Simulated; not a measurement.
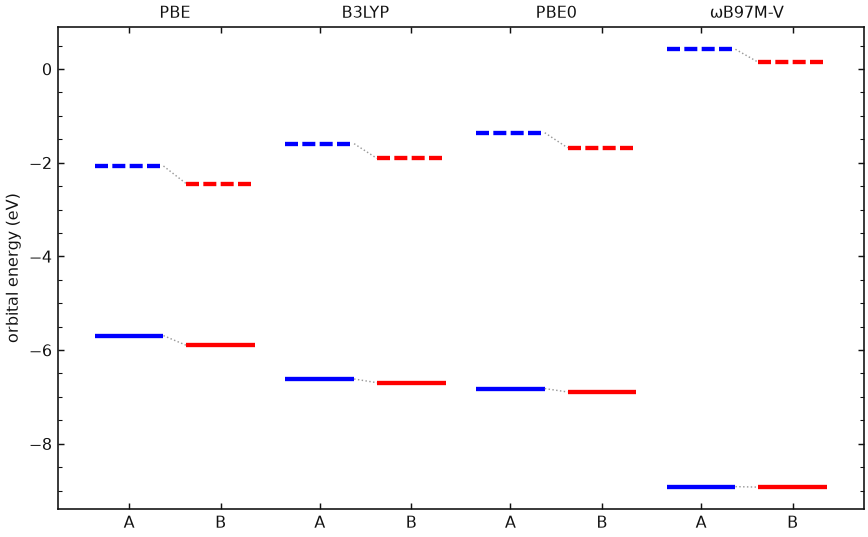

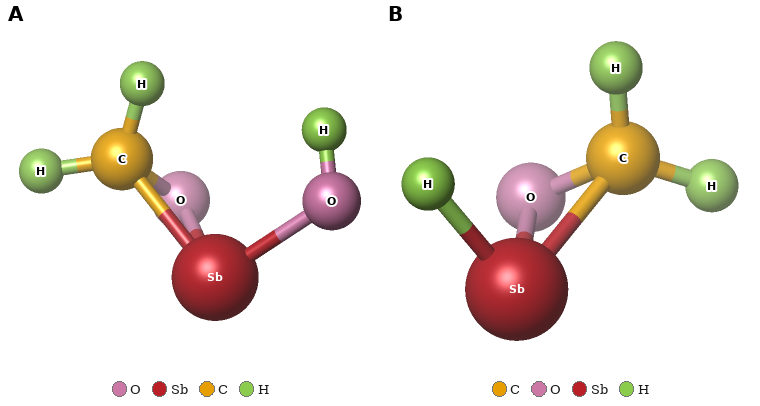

One change: A, CH₃O₂Sb (SMILES [OH][Sb]1[CH2][O]1), becomes B, CH₃OSb (SMILES [CH2]1[O][SbH]1). OH on Sb is replaced by H. HOMO (solid) and LUMO (dashed) computed in def2-TZVPP at PBE0-D4/def2-TZVP geometries, both minima by their frequencies, gas phase. Empty levels above zero depend strongly on the basis.

Q: What does the change do to HOMO and LUMO?

A: PBE: the HOMO falls by 0.21 eV, the LUMO falls by 0.38 eV, and the separation goes from 3.62 to 3.45 eV. B3LYP: the HOMO falls by 0.08 eV, the LUMO falls by 0.31 eV, and the separation goes from 5.02 to 4.79 eV. PBE0: the HOMO falls by 0.07 eV, the LUMO falls by 0.32 eV, and the separation goes from 5.46 to 5.21 eV. ωB97M-V: the HOMO hardly moves, the LUMO falls by 0.28 eV, and the separation goes from 9.34 to 9.07 eV.

Q: Do the functionals agree on the effect?

A: They agree on the direction for both levels; the HOMO shift lies between −0.21 and −0.01 eV and the LUMO shift between −0.38 and −0.28 eV, while the separations themselves differ by up to 5.7 eV between functionals.

Caveats: core potentials past krypton; spin-orbit coupling is left out, and with Sb it can shift these values.
